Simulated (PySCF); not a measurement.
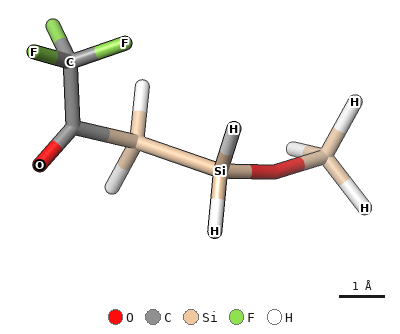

C₂H₇F₃O₂Si₃, before the relaxation. Style: stick. Shown from a free direction.

The start comes from GFN2-xTB. Its atoms were then displaced at random by about 0.01 Å.

Theory: PBE0-D3(BJ)/def2-SVP geometry optimisation, gas phase in PySCF 2.14.0, density-fitted response routines.

```xyz
17

O    -2.9215   -1.7625    0.3518
C    -2.3942   -0.6948    0.1297
Si   -0.7352   -0.4657   -0.7652
Si    0.9888   -0.7067    0.8315
O     2.3124   -0.2700    0.0734
Si    3.4832    0.5214   -0.7319
C    -2.9802    0.6213    0.6700
F    -3.9975    0.4903    1.5055
F    -2.0324    1.3241    1.3392
F    -3.4031    1.4038   -0.3308
H    -0.8462    0.8406   -1.4080
H    -0.7812   -1.4807   -1.8055
H     0.7851    0.1579    2.0063
H     1.1785   -2.0970    1.2411
H     2.9993    0.6308   -2.1034
H     4.6600   -0.3276   -0.6051
H     3.6678    1.8266   -0.0894
```

**Predict the outcome.**

H14 moves most after the best rigid fit: 0.37 Å. Largest moves by element: H 0.37 Å, O 0.35 Å, F 0.22 Å, C 0.09 Å, Si 0.09 Å. Among the contacts that change: Si4–O5 1.587 → 1.658 Å, C2–Si3 1.899 → 1.944 Å, Si3–H12 1.454 → 1.490 Å, O5–Si6 1.626 → 1.661 Å. Among the angles between lasting bonds that change: Si4–O5–Si6 166.2° → 144.5°, Si3–Si4–O5 104.9° → 110.8°, C2–Si3–H11 104.4° → 110.1°. The energy falls by 8.87 kcal/mol in 19 geometry steps. Cost: 17 min on 1 thread of Intel(R) Xeon(R) Processor @ 2.50GHz, on a shared host.

The structure at the end:

```xyz
17

O    -2.8338   -1.7271    0.3966
C    -2.3674   -0.6457    0.1598
Si   -0.6932   -0.4122   -0.7992
Si    0.9894   -0.6971    0.8227
O     2.4942   -0.5612    0.1405
Si    3.5018    0.4380   -0.7229
C    -3.0710    0.6200    0.6955
F    -4.0248    0.3377    1.5612
F    -2.1617    1.4013    1.2915
F    -3.5945    1.3025   -0.3219
H    -0.6416    0.9460   -1.4180
H    -0.6608   -1.4679   -1.8504
H     0.7920    0.3365    1.8845
H     0.8499   -2.0566    1.4162
H     2.8881    0.7431   -2.0513
H     4.8007   -0.2625   -0.9134
H     3.7160    1.7170    0.0179
```

After the run, drawn alike:

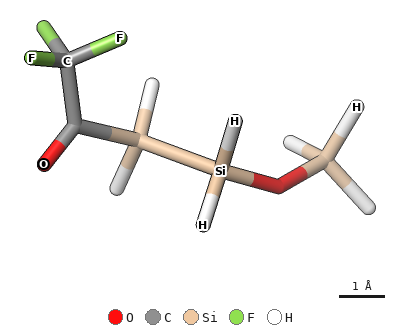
